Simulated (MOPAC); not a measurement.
**Frequency calculation, with input and output: B2Cl4**

B2Cl4 (13701-67-2), SMILES ClB(Cl)B(Cl)Cl, computed with AM1, closed shell (MOPAC 23.2.5).

The geometry was optimised with AM1.

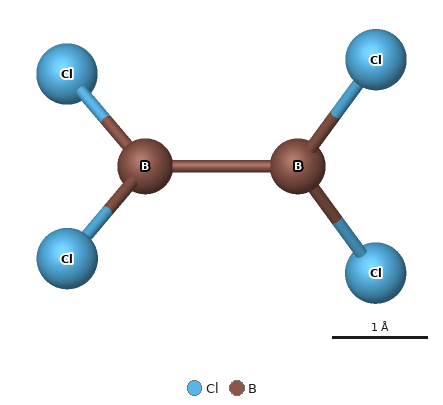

Fig. 1: The structure (ball-and-stick view, seen on its broad side). Bond lengths as drawn: B–B 1.60 Å and B–Cl 1.70 Å.

Results in brief

```csv
quantity,value
outcome,converged
heat of formation,−124.67 kcal/mol
basis functions,24
zero-point energy,0.012629 hartree
"wavenumbers, lowest and highest",38 and 1082 cm⁻¹
hardware,"1 thread of Arm Neoverse V1, 24 GiB of memory available, shared host"
peak memory,0.071 GiB
```

Notes

MOPAC's energies along a path are heats of formation.

The input (run.mop)
```
FORCE THERMO(298,398,100) AM1 AUX(PRECISION=9) THREADS=1
job B2Cl4

Cl    -1.629498 +1    -0.655000 +1     1.326119 +1
B     -0.184555 +1    -0.643175 +1     0.438176 +1
Cl     0.882588 +1    -1.961389 +1     0.442801 +1
B      0.183786 +1     0.653328 +1    -0.431784 +1
Cl     1.080391 +1     1.899788 +1     0.288716 +1
Cl    -0.334804 +1     0.737018 +1    -2.044341 +1
```

Launch command:
```bash
mopac run.mop
```

Log
```
MOPAC v23.2.5
AM1 CALCULATION RESULTS

 *  AM1        - The AM1 Hamiltonian to be used
 *  FORCE      - FORCE CALCULATION SPECIFIED
 *  THREADS=1  - MULTI-THREADING NOT USED
 *  AUX        - OUTPUT AUXILIARY INFORMATION
 *  THERMO     - THERMODYNAMIC QUANTITIES TO BE CALCULATED
FORCE THERMO(298,398,100) AM1 AUX(PRECISION=9) THREADS=1
 job B2Cl4

   ATOM   CHEMICAL          X               Y               Z
  NUMBER   SYMBOL      (ANGSTROMS)     (ANGSTROMS)     (ANGSTROMS)

     1      Cl         -1.62949800  *  -0.65500000  *   1.32611900  *
     2       B         -0.18455500  *  -0.64317500  *   0.43817600  *
     3      Cl          0.88258800  *  -1.96138900  *   0.44280100  *
     4       B          0.18378600  *   0.65332800  *  -0.43178400  *
     5      Cl          1.08039100  *   1.89978800  *   0.28871600  *
     6      Cl         -0.33480400  *   0.73701800  *  -2.04434100  *

          CARTESIAN COORDINATES

    NO.       ATOM           X           Y           Z

     1        Cl         -1.6295     -0.6550      1.3261
     2         B         -0.1846     -0.6432      0.4382
     3        Cl          0.8826     -1.9614      0.4428
     4         B          0.1838      0.6533     -0.4318
     5        Cl          1.0804      1.8998      0.2887
     6        Cl         -0.3348      0.7370     -2.0443

           Empirical Formula: Cl4 B2  =     6 atoms

      MOLECULAR POINT GROUP   :   D2d

      RHF CALCULATION, NO. OF DOUBLY OCCUPIED LEVELS = 17

          HEAT OF FORMATION =    -124.665397 KCALS/MOLE

          CARTESIAN COORDINATE DERIVATIVES

   NUMBER  ATOM         X            Y            Z

     1      Cl      0.004558     0.007013    -0.009225
     2       B     -0.002533    -0.007413    -0.006353
     3      Cl     -0.005375     0.004494     0.007778
     4       B      0.003194    -0.000290     0.031187
     5      Cl     -0.006465    -0.007666    -0.017164
     6      Cl      0.006620     0.003862    -0.006223

 DIPOLE           X         Y         Z       TOTAL
 POINT-CHG.     0.000    -0.000     0.001     0.001
 HYBRID         0.000     0.000    -0.000     0.000
 SUM            0.000    -0.000     0.001     0.001

          GRADIENT NORM =   0.04292

          MOLECULAR WEIGHT =  163.43

          ROTATIONAL CONSTANTS IN CM(-1)

          A =    0.05404721   B =    0.03099626   C =    0.03094629

           PRINCIPAL MOMENTS OF INERTIA IN UNITS OF 10**(-40)*GRAM-CM**2

          A =      517.9315   B =      903.1010   C =      904.5593

          ORIENTATION OF MOLECULE IN FORCE CALCULATION

    NO.       ATOM         X         Y         Z

     1         Cl      -2.0852    0.7013    0.0002
     2          B      -0.3891    0.7013    0.0002
     3         Cl       0.5084    2.1404    0.0002
     4          B       0.3892   -0.7014    0.0001
     5         Cl       0.7845   -1.4226   -1.4833
     6         Cl       0.7922   -1.4192    1.4829

    FIRST DERIVATIVES WILL BE USED IN THE CALCULATION OF SECOND DERIVATIVES

          ESTIMATED TIME TO COMPLETE CALCULATION =        0.14 SECONDS

    FOR POINT-GROUP D2d  THERE ARE   8 UNIQUE SYMMETRY FUNCTIONS.

 STEP:   1 TIME =     0.00 SECS, INTEGRAL =      0.00 TIME LEFT: 172799.99
 STEP:   2 TIME =     0.00 SECS, INTEGRAL =      0.00 TIME LEFT: 172799.99
 STEP:   3 TIME =     0.00 SECS, INTEGRAL =      0.01 TIME LEFT: 172799.99
 STEP:   4 TIME =     0.00 SECS, INTEGRAL =      0.01 TIME LEFT: 172799.98
 STEP:   5 TIME =     0.00 SECS, INTEGRAL =      0.02 TIME LEFT: 172799.98
 STEP:   6 TIME =     0.00 SECS, INTEGRAL =      0.02 TIME LEFT: 172799.98
 STEP:   7                       INTEGRAL =      0.02 TIME LEFT: 172799.98
 STEP:   8                       INTEGRAL =      0.02 TIME LEFT: 172799.98
 STEP:   9                       INTEGRAL =      0.02 TIME LEFT: 172799.98
 STEP:  10                       INTEGRAL =      0.02 TIME LEFT: 172799.98
 STEP:  11                       INTEGRAL =      0.02 TIME LEFT: 172799.98
 STEP:  12                       INTEGRAL =      0.02 TIME LEFT: 172799.98
 STEP:  13                       INTEGRAL =      0.02 TIME LEFT: 172799.98
 STEP:  14                       INTEGRAL =      0.02 TIME LEFT: 172799.98
 STEP:  15                       INTEGRAL =      0.02 TIME LEFT: 172799.98
 STEP:  16                       INTEGRAL =      0.02 TIME LEFT: 172799.98
 STEP:  17                       INTEGRAL =      0.02 TIME LEFT: 172799.98
 STEP:  18                       INTEGRAL =      0.02 TIME LEFT: 172799.98

(To convert to Hartree/Bohr^2, multiply by (10^(-21) x N x a0^2)/(4.184 x 627.51) =  0.0642)

           FORCE MATRIX IN MILLIDYNES/ANGSTROM

                 Cl  1       B  2      Cl  3       B  4      Cl  5      Cl  6
 ------------------------------------------------------------------------------
    Cl    1   3.169568
     B    2   2.257883   5.976668
    Cl    3   0.837309   2.257611   3.169568
     B    4   0.399875   2.830655   0.399875   5.976668
    Cl    5   0.091302   0.399762   0.091292   2.257883   3.169568
    Cl    6   0.091292   0.399608   0.091302   2.257611   0.837309   3.169568

          HEAT OF FORMATION =    -124.665397 KCALS/MOLE

          ZERO POINT ENERGY       7.925 KCAL/MOL

           NORMAL COORDINATE ANALYSIS (Total motion = 1 Angstrom)

   Root No.       1         2         3         4         5         6         7         8

                 1 B1      1 E       1 E       1 A1      1 B2      2 A1      2 E       2 E

                  37.5     109.1     109.1     178.0     309.1     412.3     531.4     531.4

           1    0.0003   -0.1163   -0.1088   -0.0384   -0.1188    0.2107    0.0445   -0.0472
           2    0.0001    0.1071    0.1008    0.2343   -0.0991    0.0357   -0.0142    0.0150
           3    0.2500   -0.0769    0.0820   -0.0001   -0.0000   -0.0003   -0.0297   -0.0280
           4   -0.0000   -0.1253   -0.1177   -0.0122   -0.0925    0.0352   -0.0150    0.0169
           5   -0.0000   -0.0695   -0.0653    0.0221    0.1667   -0.0634   -0.0083    0.0094
           6    0.0000    0.0658   -0.0697    0.0000    0.0000   -0.0000    0.3985    0.3762
           7   -0.0003    0.0294    0.0279   -0.1784    0.1470   -0.1418    0.0115   -0.0122
           8   -0.0002   -0.1553   -0.1457    0.1566    0.0483   -0.1599    0.0453   -0.0480
           9   -0.2500   -0.0770    0.0820    0.0001   -0.0000    0.0003   -0.0297   -0.0280
          10    0.0000   -0.0609   -0.0576    0.0122   -0.0925   -0.0352   -0.3290    0.3484
          11    0.0000   -0.0338   -0.0319   -0.0221    0.1667    0.0634   -0.1825    0.1933
          12   -0.0000    0.1347   -0.1433   -0.0000    0.0000    0.0000    0.0193    0.0172
          13    0.2186    0.0035    0.1400    0.1085    0.0145   -0.0342    0.0419   -0.0095
          14    0.1213    0.1630   -0.0941   -0.1953   -0.0252    0.0622   -0.0179   -0.0442
          15   -0.0003    0.0464   -0.0495    0.0801    0.1519    0.2016   -0.0340   -0.0320
          16   -0.2186    0.1402   -0.0057    0.1083    0.0137   -0.0347    0.0070   -0.0425
          17   -0.1213   -0.0833    0.1686   -0.1955   -0.0256    0.0620    0.0450    0.0153
          18    0.0003    0.0464   -0.0495   -0.0801   -0.1519   -0.2016   -0.0340   -0.0320

   Root No.       9        10        11        12

                 2 B2      3 E       3 E       3 A1

                 631.6     806.2     806.2    1081.7

           1    0.0868   -0.0628    0.0587   -0.0242
           2   -0.0086   -0.0004    0.0005    0.0034
           3    0.0000    0.0058    0.0060    0.0000
           4   -0.1579    0.3370   -0.3150    0.2188
           5    0.2846    0.1870   -0.1748   -0.3944
           6    0.0000   -0.0602   -0.0633   -0.0000
           7   -0.0387   -0.0336    0.0315    0.0099
           8   -0.0782   -0.0530    0.0496    0.0224
           9    0.0000    0.0058    0.0061   -0.0000
          10   -0.1579   -0.0554    0.0526   -0.2188
          11    0.2846   -0.0307    0.0292    0.3944
          12    0.0000    0.3603    0.3854    0.0000
          13    0.0239    0.0189    0.0095    0.0071
          14   -0.0435   -0.0217   -0.0291   -0.0129
          15   -0.0718   -0.0515   -0.0551   -0.0195
          16    0.0243   -0.0084   -0.0197    0.0072
          17   -0.0433    0.0275    0.0235   -0.0129
          18    0.0717   -0.0515   -0.0551    0.0195

           MASS-WEIGHTED COORDINATE ANALYSIS (NORMAL COORDINATES)

   Root No.       1         2         3         4         5         6         7         8

                 1 B1      1 E       1 E       1 A1      1 B2      2 A1      2 E       2 E

                  37.5     109.1     109.1     178.0     309.1     412.3     531.4     531.4

           1    0.0006   -0.3177   -0.2975   -0.0808   -0.3459    0.4887    0.1378   -0.1461
           2    0.0003    0.2928    0.2755    0.4930   -0.2887    0.0829   -0.0439    0.0465
           3    0.5000   -0.2103    0.2242   -0.0002   -0.0000   -0.0007   -0.0919   -0.0866
           4   -0.0000   -0.1891   -0.1776   -0.0142   -0.1487    0.0451   -0.0256    0.0288
           5   -0.0000   -0.1049   -0.0986    0.0256    0.2681   -0.0812   -0.0142    0.0160
           6    0.0000    0.0992   -0.1052    0.0000    0.0000   -0.0000    0.6811    0.6430
           7   -0.0007    0.0803    0.0763   -0.3755    0.4280   -0.3289    0.0357   -0.0379
           8   -0.0003   -0.4245   -0.3982    0.3295    0.1407   -0.3708    0.1401   -0.1485
           9   -0.5000   -0.2104    0.2241    0.0003   -0.0000    0.0006   -0.0919   -0.0866
          10    0.0000   -0.0919   -0.0869    0.0142   -0.1487   -0.0451   -0.5623    0.5955
          11    0.0000   -0.0510   -0.0482   -0.0256    0.2681    0.0812   -0.3120    0.3304
          12   -0.0000    0.2032   -0.2162   -0.0000    0.0000    0.0000    0.0330    0.0294
          13    0.4372    0.0095    0.3827    0.2284    0.0422   -0.0793    0.1297   -0.0293
          14    0.2426    0.4455   -0.2571   -0.4111   -0.0734    0.1442   -0.0555   -0.1367
          15   -0.0007    0.1268   -0.1354    0.1685    0.4426    0.4676   -0.1053   -0.0991
          16   -0.4372    0.3830   -0.0155    0.2280    0.0400   -0.0805    0.0216   -0.1315
          17   -0.2426   -0.2277    0.4608   -0.4114   -0.0746    0.1437    0.1394    0.0475
          18    0.0007    0.1268   -0.1354   -0.1685   -0.4425   -0.4675   -0.1053   -0.0991

   Root No.       9        10        11        12

                 2 B2      3 E       3 E       3 A1

                 631.6     806.2     806.2    1081.7

           1    0.2816   -0.1965    0.1837   -0.0682
           2   -0.0278   -0.0014    0.0014    0.0097
           3    0.0000    0.0181    0.0189    0.0001
           4   -0.2828    0.5823   -0.5444    0.3398
           5    0.5098    0.3231   -0.3021   -0.6124
           6    0.0000   -0.1040   -0.1094   -0.0000
           7   -0.1254   -0.1052    0.0984    0.0279
           8   -0.2537   -0.1660    0.1551    0.0630
           9    0.0000    0.0181    0.0189   -0.0001
          10   -0.2828   -0.0957    0.0909   -0.3398
          11    0.5098   -0.0531    0.0504    0.6124
          12    0.0000    0.6226    0.6659    0.0000
          13    0.0775    0.0592    0.0298    0.0201
          14   -0.1410   -0.0678   -0.0910   -0.0363
          15   -0.2327   -0.1613   -0.1726   -0.0549
          16    0.0787   -0.0262   -0.0615    0.0202
          17   -0.1405    0.0861    0.0734   -0.0363
          18    0.2327   -0.1613   -0.1726    0.0549

          DESCRIPTION OF VIBRATIONS

 VIBRATION          1    1B1         ATOM PAIR     ENERGY CONTRIBUTION    RADIAL
 FREQUENCY            37.50         B 4 -- Cl6         +22.5% (107.0%)      0.0%
 TRANSITION DIPOLE   0.0000         B 2 -- Cl3         +22.5% (107.0%)      0.0%
 TRAVEL (Ang.)       0.4504         Cl1 -- B 2         +22.5% (107.0%)      0.0%
 REDUCED MASS        8.8633         B 4 -- Cl5         +22.5% (107.0%)      0.0%
 EFFECTIVE MASS     35.4530
 FORCE CONSTANT      0.0073

 VIBRATION          3    1E          ATOM PAIR     ENERGY CONTRIBUTION    RADIAL
 FREQUENCY           109.09         B 2 -- B 4         +23.8% (197.8%)      0.0%
 TRANSITION DIPOLE   0.7087         Cl5 -- Cl6         +15.6% (160.3%)      0.0%
 TRAVEL (Ang.)       0.2948         Cl1 -- Cl3         +13.9% (151.2%)      0.0%
 REDUCED MASS        7.1110         B 4 -- Cl6         +12.1% (141.1%)      6.0%
 EFFECTIVE MASS     59.7982         B 4 -- Cl5         +12.1% (141.1%)      6.0%
 FORCE CONSTANT      0.0499         Cl1 -- B 2         +11.2% (135.9%)      5.5%
                            B 2 -- Cl3         +11.2% (135.9%)      5.5%

 VIBRATION          4    1A1         ATOM PAIR     ENERGY CONTRIBUTION    RADIAL
 FREQUENCY           177.99         Cl1 -- Cl3         +29.5% ( 70.0%)    100.0%
 TRANSITION DIPOLE   0.0000         Cl5 -- Cl6         +29.5% ( 70.0%)    100.0%
 TRAVEL (Ang.)       0.2071         B 4 -- Cl6          +9.3% ( 39.3%)      2.0%
 REDUCED MASS        8.8328         B 2 -- Cl3          +9.3% ( 39.3%)      2.0%
 EFFECTIVE MASS     35.8425
 FORCE CONSTANT      0.1649

 VIBRATION          5    1B2         ATOM PAIR     ENERGY CONTRIBUTION    RADIAL
 FREQUENCY           309.11         B 4 -- Cl5         +15.6% ( 86.0%)     11.2%
 TRANSITION DIPOLE   1.5264         Cl1 -- B 2         +15.6% ( 86.0%)     11.1%
 TRAVEL (Ang.)       0.1901         B 2 -- Cl3         +15.6% ( 86.0%)     11.1%
 REDUCED MASS        6.0353         B 4 -- Cl6         +15.6% ( 86.0%)     11.1%
 EFFECTIVE MASS     33.5311         Cl5 -- Cl6         +12.7% ( 77.6%)    100.0%
 FORCE CONSTANT      0.3398         Cl1 -- Cl3         +12.7% ( 77.6%)    100.0%
                            B 2 -- B 4         +12.0% ( 75.4%)      0.0%

 VIBRATION          6    2A1         ATOM PAIR     ENERGY CONTRIBUTION    RADIAL
 FREQUENCY           412.30         Cl1 -- Cl3         +26.8% ( 72.5%)    100.0%
 TRANSITION DIPOLE   0.0000         Cl5 -- Cl6         +26.8% ( 72.5%)    100.0%
 TRAVEL (Ang.)       0.1382         B 4 -- Cl5         +10.1% ( 44.5%)     88.0%
 REDUCED MASS        8.5617         Cl1 -- B 2         +10.1% ( 44.5%)     88.0%
 EFFECTIVE MASS     35.7355         B 2 -- Cl3         +10.1% ( 44.5%)     88.0%
 FORCE CONSTANT      0.8575         B 4 -- Cl6         +10.1% ( 44.5%)     88.0%

 VIBRATION          8    2E          ATOM PAIR     ENERGY CONTRIBUTION    RADIAL
 FREQUENCY           531.45         B 2 -- B 4         +30.7% ( 89.3%)      0.0%
 TRANSITION DIPOLE   0.9859         B 4 -- Cl6         +17.9% ( 68.2%)      4.4%
 TRAVEL (Ang.)       0.1713         B 4 -- Cl5         +17.9% ( 68.2%)      4.4%
 REDUCED MASS        4.3217         Cl1 -- B 2         +16.1% ( 64.6%)      5.4%
 EFFECTIVE MASS     13.2043         B 2 -- Cl3         +16.1% ( 64.6%)      5.4%
 FORCE CONSTANT      0.7192

 VIBRATION          9    2B2         ATOM PAIR     ENERGY CONTRIBUTION    RADIAL
 FREQUENCY           631.64         B 4 -- Cl5         +20.6% ( 85.4%)     52.4%
 TRANSITION DIPOLE   5.4485         Cl1 -- B 2         +20.6% ( 85.4%)     52.4%
 TRAVEL (Ang.)       0.1770         B 2 -- Cl3         +20.6% ( 85.4%)     52.4%
 REDUCED MASS        3.4064         B 4 -- Cl6         +20.6% ( 85.4%)     52.4%
 EFFECTIVE MASS     17.3715         B 2 -- B 4         +13.9% ( 70.2%)      0.0%
 FORCE CONSTANT      0.8007

 VIBRATION         11    3E          ATOM PAIR     ENERGY CONTRIBUTION    RADIAL
 FREQUENCY           806.17         B 2 -- B 4         +30.1% ( 85.7%)      0.0%
 TRANSITION DIPOLE   5.8495         B 4 -- Cl5         +18.3% ( 66.9%)     83.5%
 TRAVEL (Ang.)       0.1420         B 4 -- Cl6         +18.3% ( 66.9%)     83.5%
 REDUCED MASS        4.1469         Cl1 -- B 2         +16.1% ( 62.6%)     83.0%
 EFFECTIVE MASS     13.5638         B 2 -- Cl3         +16.1% ( 62.6%)     83.0%
 FORCE CONSTANT      1.5879

 VIBRATION         12    3A1         ATOM PAIR     ENERGY CONTRIBUTION    RADIAL
 FREQUENCY          1081.65         B 2 -- B 4         +43.6% ( 98.2%)    100.0%
 TRANSITION DIPOLE   0.0000         B 4 -- Cl5         +14.1% ( 55.8%)     30.1%
 TRAVEL (Ang.)       0.1094         B 2 -- Cl3         +14.1% ( 55.8%)     30.1%
 REDUCED MASS        5.2051         Cl1 -- B 2         +14.1% ( 55.8%)     30.1%
 EFFECTIVE MASS     11.1629         B 4 -- Cl6         +14.1% ( 55.8%)     30.1%
 FORCE CONSTANT      3.5880

      SYMMETRY NUMBER FOR POINT-GROUP D2d =  4

          SYSTEM IS A GROUND STATE

 job B2Cl4

          MOLECULE IS NOT LINEAR

          THERE ARE 12 GENUINE VIBRATIONS IN THIS SYSTEM
          THIS THERMODYNAMICS CALCULATION IS LIMITED TO
          MOLECULES WHICH HAVE NO INTERNAL ROTATIONS

                    CALCULATED THERMODYNAMIC PROPERTIES
                                          *
   TEMP. (K)   PARTITION FUNCTION   H.O.F.    ENTHALPY  HEAT CAPACITY ENTROPY
                                   KCAL/MOL   CAL/MOLE    CAL/K/MOL  CAL/K/MOL

 298.00  VIB.     0.1205D+03                  2712.0859    15.7340    18.6224
         ROT.     0.1834D+06                   888.2803     2.9808    27.0651
         INT.     0.2210D+08                  3600.3662    18.7148    45.6875
         TRA.     0.2020D+28                  1480.4672     4.9680    41.1800
         TOT.                     -124.665    5080.8334    23.6828    86.8675

 298.00  VIB.     0.1205D+03                  2712.0859    15.7340    18.6224
         ROT.     0.1834D+06                   888.2803     2.9808    27.0651
         INT.     0.2210D+08                  3600.3662    18.7148    45.6875
         TRA.     0.2020D+28                  1480.4672     4.9680    41.1800
         TOT.                     -124.665    5080.8334    23.6828    86.8675

 398.00  VIB.     0.5235D+03                  4418.7930    18.2159    23.5436
         ROT.     0.2831D+06                  1186.3609     2.9808    27.9276
         INT.     0.1482D+09                  5605.1540    21.1967    51.4712
         TRA.     0.3118D+28                  1977.2682     4.9680    42.6176
         TOT.                     -122.164    7582.4222    26.1647    94.0887

   *: NOTE: HEATS OF FORMATION ARE RELATIVE TO THE
            ELEMENTS IN THEIR STANDARD STATE AT 298K
              (=  Standard Enthalpy of Formation).

            Hvib:  Zero-point energy is not included.
                   frequencies of less than zero cm-1 are not included.
            Hrot = (3/2)RT
            Htra = (3/2)RT + pV = (5/2)RT

            Heat capacity is Cp, not Cv

           FORCE CONSTANT IN CARTESIAN COORDINATES (Millidynes/A)

    ATOM   CHEMICAL       X               Y               Z
   NUMBER   SYMBOL  FORCE CONSTANT  FORCE CONSTANT  FORCE CONSTANT

      1      Cl        3.132600        0.425165        0.134624
      2       B        3.717539        4.318287        1.674053
      3      Cl        1.294317        2.263449        0.134624
      4       B        2.359365        3.900172        3.450341
      5      Cl        0.327088        0.765206        2.600096
      6      Cl        0.329657        0.762758        2.599975

 *                    *
 * JOB ENDED NORMALLY *
 *                    *

 TOTAL JOB TIME:             0.03 SECONDS

 == MOPAC DONE ==
```
